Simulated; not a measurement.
# Run report: SiH₃O₄ (charge −1), geometry relaxation (part 1 of 2)

SiH₃O₄, charge −1, computed with wB97X-V/def2-SVP, RKS.

The geometry comes from this level: PBE0-D4/def2-TZVP. Figures and captions count atoms from 1; the log counts them from 0 in places.

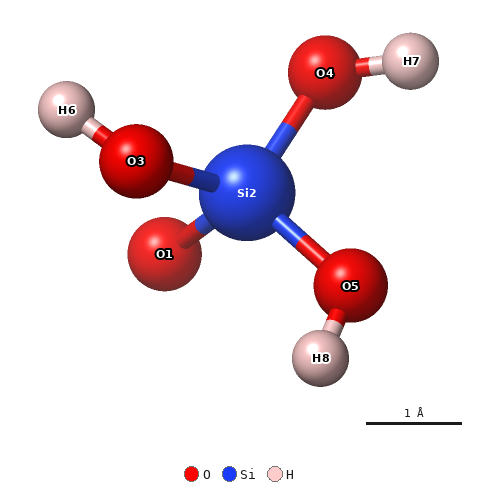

The structure as given in the input (ball-and-stick view, seen at a tilt; atoms are numbered from 1 in the order of the input). Bond lengths as drawn: H–O 0.96 Å and O–Si 1.62 to 1.66 Å.

### Summary

| quantity | value |
| --- | --- |
| outcome | converged |
| total energy | −591.916590 hartree |
| basis functions | 89 |
| largest force | 0.002 eV/Å |
| SCF solution under orbital rotations | stable |
| hardware | 1 thread of Arm Neoverse V2, 24 GiB of memory available, shared host |
| wall time | 2.8 min |
| peak memory | 0.25 GiB |

### Input file
```yaml
crystal:
  periodic: [false, false, false]
  atoms:
    - {symbol: O, position_ang: [-1.417600, 0.247800, 1.193000]}
    - {symbol: Si, position_ang: [-0.195800, 0.058700, 0.091000]}
    - {symbol: O, position_ang: [1.117100, -0.067300, 1.049800]}
    - {symbol: O, position_ang: [-0.249900, 1.339100, -0.902700]}
    - {symbol: O, position_ang: [-0.266300, -1.263500, -0.849700]}
    - {symbol: H, position_ang: [1.271400, 0.633000, 1.686700]}
    - {symbol: H, position_ang: [-0.094000, 1.173100, -1.833800]}
    - {symbol: H, position_ang: [-0.165000, -2.120800, -0.434300]}
basis:
  gaussian: {orbitals: def2-SVP}
total_charge: -1
hamiltonian: {xc: {name: wB97X-V}}
relax: {}
```

Launched with:
```bash
dft run run.yaml --threads 1 --pin off --max-ram 3480MiB --events-out events.jsonl --progress --plain --runs-dir runs
```

### Log
```
The last accepted step is kept in runs//last_step.txt (removed where the run ends without a failure and the disk answers)
Functional definition: wB97X-V
  name "wB97X-V"
  parameter omega = 0.3/bohr
  parameter cx = 0.167
  parameter cx1 = 0.603
  parameter cx2 = 1.194
  parameter css0 = 0.556
  parameter css1 = -0.257
  parameter cos0 = 1.219
  parameter cos1 = -1.850
  parameter b = 6.0
  parameter c = 0.01
  exchange = spin_sum(e_x_unif_sr(omega)*poly(b97_u_x, 1 - cx, cx1, cx2)) + cx*exact_x_sr(omega) + exact_x_lr(omega)
  correlation = spin_sum(e_c_pw_same_spin*poly(b97_u_same, css0, css1))
      + integral(e_c_pw_opposite_spin*poly(b97_u_opposite, cos0, cos1)) + vv10(b, c)
889 factors; integrals over basis functions are off by at most 4.0e-4 eV
270 factors; integrals over basis functions are off by at most 5.0e-7 eV
mean field evaluation 1: about -16099.3087 eV, gradient 5.8e1 eV
mean field evaluation 2: about -16097.9560 eV, gradient 6.6e1 eV
mean field evaluation 4: about -16105.7278 eV, gradient 2.6e0 eV
mean field evaluation 8: about -16105.7411 eV, gradient 5.6e-2 eV
mean field evaluation 16: about -16105.7411 eV, gradient 6.0e-5 eV
mean field -16105.74111886 eV, -591.8750692546 hartree, gradient 6.0e-5 eV, S^2 0.000000; 0 other end points of the search recorded, 0 dependent functions left out
the calculation of the forces begins
reference -16105.74111743 eV, -591.8750692020 hartree; 25, 25 occupied and 64, 64 virtual orbitals, 889 factors
relax step   1: F+E_penalty+E_count = -16105.74111886 eV  Δ(F+E_penalty+E_count) = +0.000e0 eV  max|allowed force component| = 6.469e0 eV/Å  Δτ_max = 0.0000 Å  (27 SCF iters, accepted)
these checks for a lower state are left out or cut short: starts, cluster_reference, orbital_swaps, neighbouring_geometries, increment
889 factors; integrals over basis functions are off by at most 3.8e-4 eV
270 factors; integrals over basis functions are off by at most 4.9e-7 eV
mean field -16106.45547311 eV, -591.9013212893 hartree, gradient 1.1e-5 eV, S^2 0.000000; 0 other end points of the search recorded, 0 dependent functions left out
[... from here on the field's lines of each further geometry are left out, up to the last ...]
relax step   2: F+E_penalty+E_count = -16106.45547311 eV  Δ(F+E_penalty+E_count) = -7.144e-1 eV  max|allowed force component| = 3.821e0 eV/Å  Δτ_max = 0.0994 Å  (32 SCF iters, accepted)
relax step   3: F+E_penalty+E_count = -16106.76541310 eV  Δ(F+E_penalty+E_count) = -3.099e-1 eV  max|allowed force component| = 1.720e0 eV/Å  Δτ_max = 0.1460 Å  (34 SCF iters, accepted)
relax step   4: F+E_penalty+E_count = -16106.82879994 eV  Δ(F+E_penalty+E_count) = -6.339e-2 eV  max|allowed force component| = 2.240e-1 eV/Å  Δτ_max = 0.0415 Å  (28 SCF iters, accepted)
relax step   5: F+E_penalty+E_count = -16106.84735749 eV  Δ(F+E_penalty+E_count) = -1.856e-2 eV  max|allowed force component| = 1.295e-1 eV/Å  Δτ_max = 0.0562 Å  (28 SCF iters, accepted)
relax step   6: F+E_penalty+E_count = -16106.83348373 eV  Δ(F+E_penalty+E_count) = +1.387e-2 eV  max|allowed force component| = 1.305e0 eV/Å  Δτ_max = 0.2000 Å  (34 SCF iters, rejected (line search))
relax step   7: F+E_penalty+E_count = -16106.85998246 eV  Δ(F+E_penalty+E_count) = -1.262e-2 eV  max|allowed force component| = 1.148e-1 eV/Å  Δτ_max = 0.0999 Å  (31 SCF iters, accepted)
relax step   8: F+E_penalty+E_count = -16106.86119175 eV  Δ(F+E_penalty+E_count) = -1.209e-3 eV  max|allowed force component| = 5.939e-1 eV/Å  Δτ_max = 0.0975 Å  (32 SCF iters, accepted)
relax step   9: F+E_penalty+E_count = -16106.86572679 eV  Δ(F+E_penalty+E_count) = -4.535e-3 eV  max|allowed force component| = 6.877e-2 eV/Å  Δτ_max = 0.0234 Å  (28 SCF iters, accepted)
relax step  10: F+E_penalty+E_count = -16106.86593678 eV  Δ(F+E_penalty+E_count) = -2.100e-4 eV  max|allowed force component| = 2.101e-2 eV/Å  Δτ_max = 0.0063 Å  (28 SCF iters, accepted)
relax step  11: F+E_penalty+E_count = -16106.86609369 eV  Δ(F+E_penalty+E_count) = -1.569e-4 eV  max|allowed force component| = 3.476e-2 eV/Å  Δτ_max = 0.0206 Å  (28 SCF iters, accepted)
relax step  12: F+E_penalty+E_count = -16106.86635492 eV  Δ(F+E_penalty+E_count) = -2.612e-4 eV  max|allowed force component| = 1.735e-1 eV/Å  Δτ_max = 0.0566 Å  (27 SCF iters, accepted)
relax step  13: F+E_penalty+E_count = -16106.86708766 eV  Δ(F+E_penalty+E_count) = -7.327e-4 eV  max|allowed force component| = 1.103e-1 eV/Å  Δτ_max = 0.0109 Å  (28 SCF iters, accepted)
relax step  14: F+E_penalty+E_count = -16106.86805226 eV  Δ(F+E_penalty+E_count) = -9.646e-4 eV  max|allowed force component| = 1.901e-1 eV/Å  Δτ_max = 0.0565 Å  (28 SCF iters, accepted)
relax step  15: F+E_penalty+E_count = -16106.86890054 eV  Δ(F+E_penalty+E_count) = -8.483e-4 eV  max|allowed force component| = 1.550e-1 eV/Å  Δτ_max = 0.0350 Å  (28 SCF iters, accepted)
relax step  16: F+E_penalty+E_count = -16106.86947319 eV  Δ(F+E_penalty+E_count) = -5.726e-4 eV  max|allowed force component| = 1.011e-1 eV/Å  Δτ_max = 0.0475 Å  (28 SCF iters, accepted)
relax step  17: F+E_penalty+E_count = -16106.87050773 eV  Δ(F+E_penalty+E_count) = -1.035e-3 eV  max|allowed force component| = 2.747e-2 eV/Å  Δτ_max = 0.0232 Å  (28 SCF iters, accepted)
relax step  18: F+E_penalty+E_count = -16106.87068713 eV  Δ(F+E_penalty+E_count) = -1.794e-4 eV  max|allowed force component| = 1.066e-1 eV/Å  Δτ_max = 0.0388 Å  (26 SCF iters, accepted)
relax step  19: F+E_penalty+E_count = -16106.87095077 eV  Δ(F+E_penalty+E_count) = -2.636e-4 eV  max|allowed force component| = 7.541e-3 eV/Å  Δτ_max = 0.0078 Å  (29 SCF iters, accepted)
the calculation of the forces begins
reference -16106.87095299 eV, -591.9165898930 hartree; 25, 25 occupied and 64, 64 virtual orbitals, 889 factors
relax step  20: F+E_penalty+E_count = -16106.87095438 eV  Δ(F+E_penalty+E_count) = -3.609e-6 eV  max|allowed force component| = 1.475e-3 eV/Å  Δτ_max = 0.0023 Å  (22 SCF iters, accepted)
889 factors; integrals over basis functions are off by at most 3.8e-4 eV
270 factors; integrals over basis functions are off by at most 4.6e-7 eV
mean field evaluation 128: about -16106.8709 eV, gradient 5.9e-2 eV
```

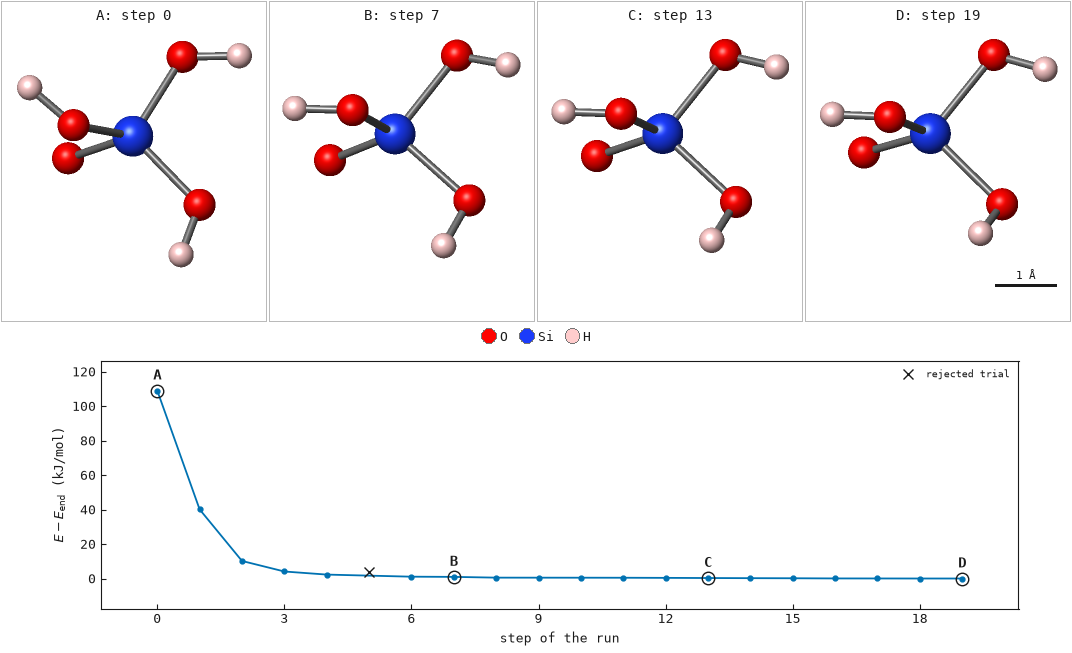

Frames of the relaxation (ball-and-stick view, seen at a tilt) above the curves, on which the letters mark them (the first geometry is step 0 here and step 1 in the log).

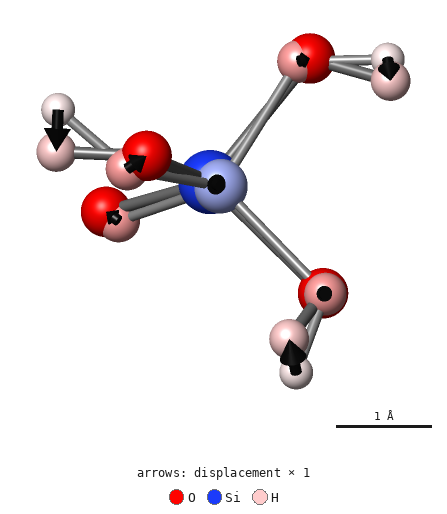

Start (faint) and end (solid) with the displacements as black arrows, at true length (ball-and-stick view, seen at a tilt). The two geometries are laid on each other by the best rigid fit. After 19 geometry steps the energy has fallen by 109.0 kJ/mol. Largest force component: 6.5 eV/Å at the start, 0.0015 eV/Å at the end. The line search rejected the trial step at point 5 (counted from 0) and went back. The largest move after the best rigid fit is that of H6, 0.44 Å. By element the largest moves are H 0.44 Å, O 0.26 Å, Si 0.23 Å. Among the contacts that change: O1–Si2 1.656 → 1.557 Å, Si2–O5 1.624 → 1.720 Å, Si2–O3 1.631 → 1.722 Å, Si2–O4 1.622 → 1.703 Å. Among the angles that change: Si2–O3–H6 117.6° → 103.8°, Si2–O5–H8 118.2° → 106.1°, Si2–O4–H7 116.9° → 106.1°. (Atoms are counted from 1 in the order of the input.)

```
mean field -16106.87095438 eV, -591.9165899442 hartree, gradient 6.8e-5 eV, S^2 0.000000; 1 other end points of the search recorded, 0 dependent functions left out
the calculation of the forces begins
reference -16106.87095299 eV, -591.9165898930 hartree; 25, 25 occupied and 64, 64 virtual orbitals, 889 factors
Total energy: -16106.87095299 eV, -591.9165898930 hartree
Atom 0 at    -1.436358     0.366223     1.307411 Å, force     0.000032    -0.000328     0.000415 eV/Å
Atom 1 at    -0.370588     0.177348     0.188447 Å, force    -0.000067    -0.000520    -0.001475 eV/Å
Atom 2 at     1.217407     0.012851     0.832609 Å, force    -0.000288     0.000233     0.000788 eV/Å
Atom 3 at    -0.290830     1.369551    -1.024705 Å, force     0.000443     0.000533     0.000219 eV/Å
Atom 4 at    -0.386324    -1.206950    -0.831581 Å, force    -0.000536     0.000458     0.000344 eV/Å
Atom 5 at     1.109026     0.225567     1.766719 Å, force     0.000193    -0.000297    -0.000431 eV/Å
Atom 6 at    -0.025577     0.913664    -1.830830 Å, force    -0.000205    -0.000195    -0.000324 eV/Å
Atom 7 at     0.183145    -1.858152    -0.408070 Å, force     0.000429     0.000116     0.000464 eV/Å
Dipole moment:     0.665616    -0.345111    -0.316390 e Å
```

### Trajectory as extended XYZ (Å, eV, eV/Å), 20 frames, from step=1 to step=20
```
8
Properties=species:S:1:pos:R:3:forces:R:3 step=1 energy=-16105.74112
O    -1.4176    0.2478    1.1930    1.8100  -0.5158  -2.2554
Si   -0.1958    0.0587    0.0910   -6.4692   0.9450   6.3192
O     1.1171   -0.0673    1.0498    3.5629  -0.4851  -0.0342
O    -0.2499    1.3391   -0.9027    0.8631   1.6339  -2.0040
O    -0.2663   -1.2635   -0.8497    0.7067  -1.5909  -2.0567
H     1.2714    0.6330    1.6867   -0.5423  -0.0349  -0.0827
H    -0.0940    1.1731   -1.8338    0.1085  -0.1058  -0.1606
H    -0.1650   -2.1208   -0.4343   -0.0397   0.1537   0.2744
8
Properties=species:S:1:pos:R:3:forces:R:3 step=2 energy=-16106.45547
O    -1.4853    0.2288    1.2075    1.4653  -0.2895  -1.4598
Si   -0.2707    0.0776    0.1535   -3.8210   0.5522   3.7414
O     1.1610   -0.0558    1.0000    1.8267  -0.2626  -0.2740
O    -0.2441    1.3431   -0.9143    0.5107   0.9643  -1.1900
O    -0.2562   -1.2374   -0.8513    0.3842  -0.8976  -1.3370
H     1.2956    0.6103    1.6757   -0.3865   0.0438   0.0543
H    -0.0522    1.1279   -1.8332    0.0489  -0.1770   0.1978
H    -0.1480   -2.0945   -0.4379   -0.0284   0.0664   0.2673
8
Properties=species:S:1:pos:R:3:forces:R:3 step=3 energy=-16106.76541
O    -1.4993    0.2027    1.2487   -1.1636   0.0789   1.0820
Si   -0.3716    0.1045    0.2247    1.7202  -0.2385  -1.3563
O     1.2173   -0.0025    0.8763    0.0463   0.5131   0.8850
O    -0.2402    1.3521   -0.9210   -0.1974   0.3337  -0.4287
O    -0.2528   -1.2041   -0.8746   -0.2447  -0.1090  -0.1756
H     1.2490    0.5676    1.6722   -0.0920  -0.5286  -0.6194
H     0.0324    1.0296   -1.7923   -0.0616  -0.1064   0.4759
H    -0.1349   -2.0499   -0.4341   -0.0073   0.0568   0.1371
```
